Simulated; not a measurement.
## Single-point calculation of CHF₃O₃S (charge +1)

- system: CHF₃O₃S, charge +1, multiplicity 2
- method: CAM-B3LYP/def2-SVP, UKS

The geometry was optimised with r2SCAN/def2-SVP.

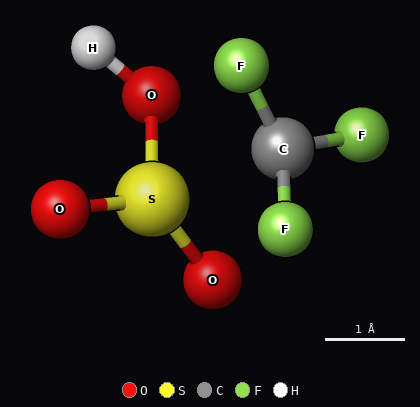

*The structure (ball-and-stick view, seen at an oblique angle). Sticks are drawn by distance; a stretched bond gets none, so the picture shows separate pieces.*

## Summary

- outcome: converged
- total energy: −960.889978 hartree
- basis functions: 121
- ⟨S²⟩: 0.756
- SCF solution under orbital rotations: stable
- hardware: 8 threads of Arm Neoverse V2, 24 GiB of memory available, shared host
- wall time: 2.1 s (CPU time 15 s)
- peak memory: 0.48 GiB

## Input
```yaml
crystal:
  periodic: [false, false, false]
  atoms:
    - {symbol: O, position_ang: [1.533297, -0.616324, 1.067286]}
    - {symbol: S, position_ang: [0.321574, -0.931674, 0.335210]}
    - {symbol: O, position_ang: [0.109172, -1.867957, -0.746907]}
    - {symbol: O, position_ang: [-0.992781, -0.863958, 1.228944]}
    - {symbol: C, position_ang: [-0.013827, 1.040183, -0.908413]}
    - {symbol: F, position_ang: [-0.061187, 1.913823, 0.025609]}
    - {symbol: F, position_ang: [1.031703, 1.045842, -1.635135]}
    - {symbol: F, position_ang: [-1.115794, 0.780214, -1.493321]}
    - {symbol: H, position_ang: [-0.812167, -0.500139, 2.126727]}
basis:
  gaussian:
    orbitals: def2-SVP
hamiltonian:
  xc: {name: CAM-B3LYP}
total_charge: 1
magnetization:
  spin_polarized: true
  initial_magnetization: 1
```

Command:
```bash
dft run input.yaml --threads 8 --pin off --max-ram 17400MiB --events-out events.jsonl --progress --plain --runs-dir runs
```

## The program's output
```
Functional definition: CAM-B3LYP
  name "CAM-B3LYP"
  parameter alpha = 0.19
  parameter beta = 0.46
  parameter omega = 0.33/bohr
  parameter ac = 0.81
  exchange = (1 - alpha - beta)*b88_x + beta*b88_x_sr(omega) + alpha*exact_x + beta*exact_x_lr(omega)
  correlation = (1 - ac)*vwn5_c + ac*lyp_c
1125 factors; integrals over basis functions are off by at most 9.8e-4 eV
273 factors; integrals over basis functions are off by at most 5.5e-6 eV
mean field evaluation 1: about -26131.6622 eV, gradient 6.8e1 eV
mean field evaluation 2: about -26111.7951 eV, gradient 1.0e2 eV
mean field evaluation 4: about -26146.7978 eV, gradient 5.7e0 eV
mean field evaluation 8: about -26147.1435 eV, gradient 9.3e-1 eV
mean field evaluation 16: about -26147.1482 eV, gradient 7.7e-3 eV
mean field -26147.14824846 eV, -960.8899749574 hartree, gradient 6.4e-5 eV, S^2 0.756092; 0 other end points of the search recorded, 0 dependent functions left out
reference -26147.14832811 eV, -960.8899778843 hartree; 37, 36 occupied and 84, 85 virtual orbitals, 1125 factors
Total energy: -26147.14832811 eV, -960.8899778843 hartree
```
